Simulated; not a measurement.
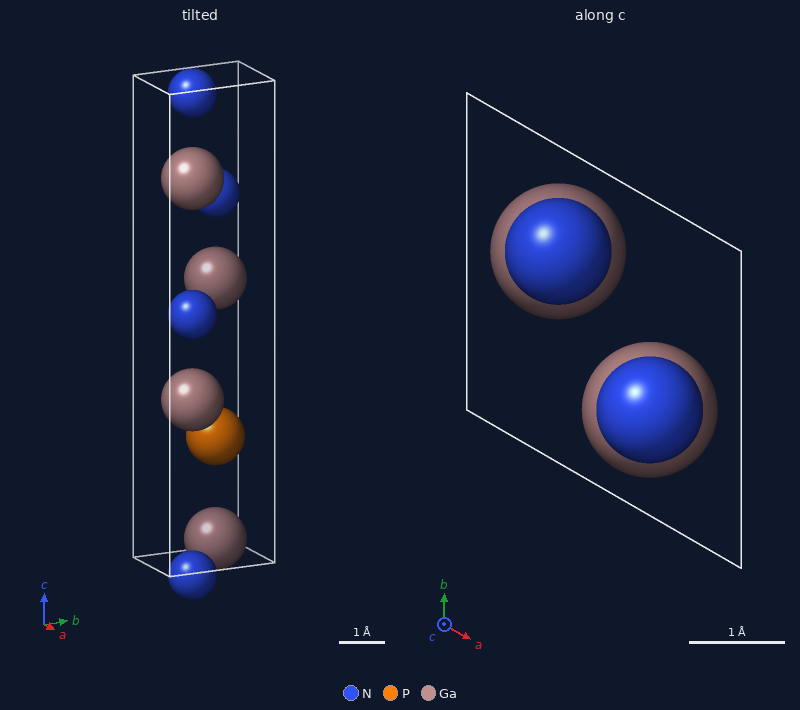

Shown here is a spheres-only view of the crystal, taken slightly off an axis and along the c axis. Lines trace the edges of the conventional unit cell.

Ga$_{4}$PN$_{3}$, space group P3m1 (No. 156), a = 3.337 Å, b = 3.337 Å, c = 11.049 Å, α = 90.00°, β = 90.00°, γ = 120.00°. Origin of the cell: a structure type filled with these elements by a generator (whether the compound takes this form wasn't checked). Earlier steps of the study may have refined or changed the cell and positions. A calculation with the program used it as input.

This one geometry was computed with an electronic-structure code (DFT, plane waves, PAW) at three levels of theory: PBE, r2SCAN and PBE with spin-orbit coupling. It was relaxed beforehand with r2SCAN.

Which level gives the highest pressure at this volume, and what does that say about its equilibrium volume?

Highest: PBE (4.8 GPa) and PBE with spin-orbit coupling (4.8 GPa), which points to the largest equilibrium volume. Lowest, with the smallest volume: r2SCAN (0.0 GPa). Levels within 0.5 GPa of each other can't be told apart.

How does the band gap change with the level of theory?

All levels give a metal.

Collect the results in a table.

| level | cutoff (eV) | k-mesh of the run's cell | gap (eV) | pressure (GPa) |
| --- | --- | --- | --- | --- |
| PBE | 420 | 12×12×2 | metal | 4.8 |
| r2SCAN | 500 | 12×12×2 | metal | 0.0 |
| PBE with spin-orbit coupling | 420 | 12×12×2 | metal | 4.8 |

Gaps are taken on the k-mesh, the band path or extra points of each run.

Cost: 3 timed runs behind this (inputs of 8 atoms) took 16 to 71 s of wall time each, on 4 threads of Intel Xeon at 2.5 GHz (Skylake/Cascade Lake). Among them: PBE band structure, 16 s; r2SCAN single point, 23 s. Launch command: `dft run input.yaml --threads 4 --pin off --max-ram 6451MiB --backend cpu --events-out ev --progress --plain --runs-dir out`. The times give a sense of scale, and aren't a controlled comparison. The hosts were shared, and the program was a development build.
